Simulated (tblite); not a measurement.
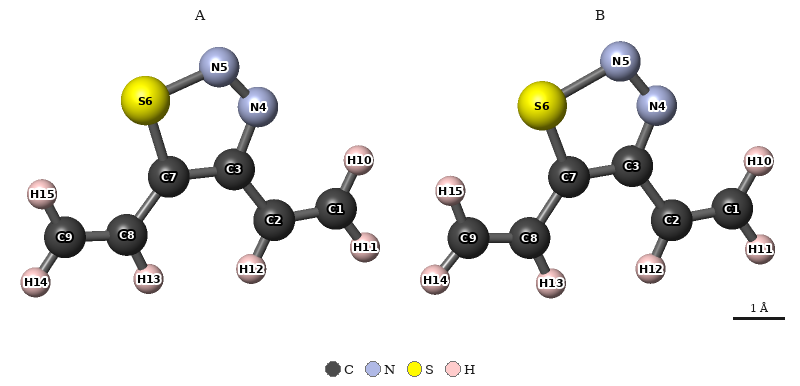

Two geometries of C6H6N2S, drawn at one scale. One is the start of a relaxation, the other its converged end. Style: ball-and-stick. Shown at a tilt.

These are results of GFN2-xTB geometry optimisation, gas phase (tblite), not measurements. 

Question: Which one is relaxed?

Answer: Structure A is the relaxed one. Over 31 geometry steps the energy falls by 56.9 kJ/mol. The largest move after the best rigid fit is that of H15, 0.19 Å. By element the largest moves are H 0.19 Å, S 0.12 Å, N 0.12 Å, C 0.09 Å. Among the contacts that change: N5–S6 1.833 → 1.662 Å, S6–C7 1.660 → 1.725 Å, C2–C3 1.485 → 1.446 Å, C3–C7 1.363 → 1.399 Å. Among the angles between lasting bonds that change: N4–N5–S6 104.0° → 113.6°, C7–C8–C9 119.2° → 124.6°, C2–C3–C7 121.6° → 126.9°.
